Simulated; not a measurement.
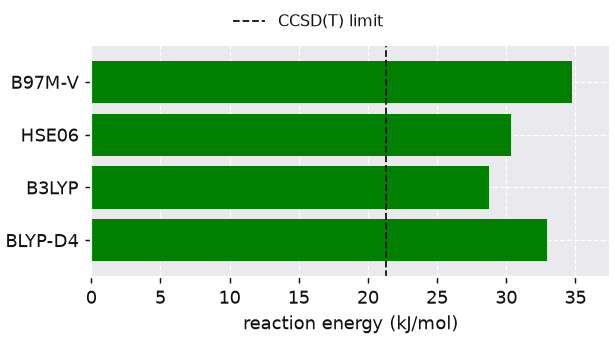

Electronic reaction energy of CH₅B₂N (BB1CN1) + CH₇FOSi₂ (CO[SiH](F)[SiH3]) → CH₆BNSi ([SiH3]B1CN1) + CH₆BFOSi (B[SiH](F)OC) (SMILES in brackets) at several levels (functionals in def2-TZVPP unless a basis is named), isolated molecules at PBE0-D4 triple-zeta geometries, minima by their frequencies, no zero-point or thermal terms. The line is frozen-core CCSD(T) at the basis limit (MP2 extrapolated from triple and quadruple zeta, plus CCSD(T) less MP2 in a smaller set). No dispersion term is added to HSE06 and B3LYP.

Question: Which level comes closest to the line (CCSD(T) limit), and which misses most?

Answer: Closest B3LYP (28.8 kJ/mol), against 21.3 kJ/mol; farthest B97M-V (34.7 kJ/mol).

Question: What range do the values span, the line included?

Answer: From 21.3 kJ/mol (CCSD(T) limit) to 34.7 kJ/mol (B97M-V).

Note: one conformer of each flexible molecule.
